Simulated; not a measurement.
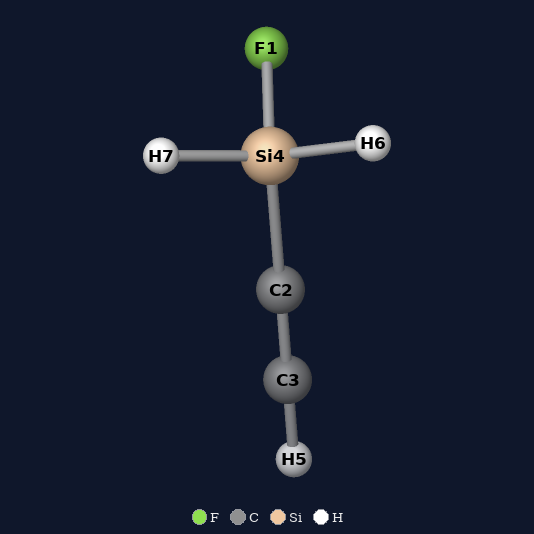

Atoms carry their numbers in the input. The computed structure is the end point of a PBE0-D4/def2-TZVP optimisation. No frequency run is at hand to confirm it as a minimum.

Q: Describe the coordination of atom 4.

A: Si4 has 4 neighbours (F1 at 1.60, C2 at 1.82, H6 at 1.48, H7 at 1.48 Å); the arrangement is tetrahedral.

Q: Describe the coordination of atom 2.

A: C2 has 2 neighbours (C3 at 1.21, Si4 at 1.82 Å); the arrangement is linear.

Q: What is the geometry at C3?

A: C3 has 2 neighbours (C2 at 1.21, H5 at 1.07 Å); the arrangement is linear.

Timing: the PBE0-D4/def2-TZVP run behind this (7 atoms in its input) took 12 s on 2 threads of Arm Neoverse V2. The host was shared, and the program was a development build.
